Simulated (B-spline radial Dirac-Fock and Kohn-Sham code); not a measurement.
The ion Fr⁺ in the configuration [Rn], inside a Watson sphere of charge −1 and radius 1.6 Å that stands in for a crystal. Level of theory: Dirac–Fock ΔSCF (average of configuration, Fermi nucleus, Breit and QED terms, no correlation); calculated with a radial B-spline solver.

Predict the main features of the following plot. Bars give the relaxation, Breit and QED contributions (eV) to the binding energies of the deepest subshells, counted from the Koopmans value, on an axis that is logarithmic beyond ±1 eV.

For 1s (bound by 101.13 keV) relaxation contributes −100 eV, the Breit interaction −395 eV and QED −210 eV, so Breit is the largest correction there. For 4p3/2 the three are −13.7 eV, −1.5 eV and −0.22 eV. Relaxation is largest in size for 1s.

Here it is:

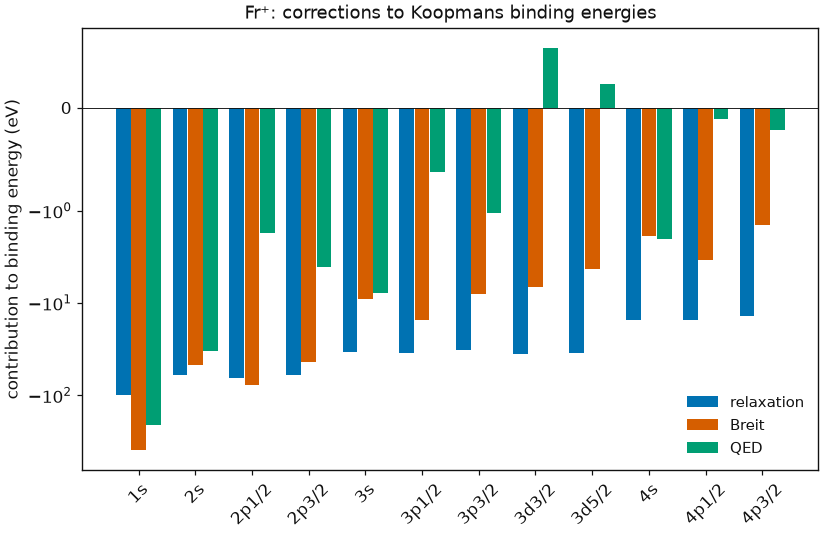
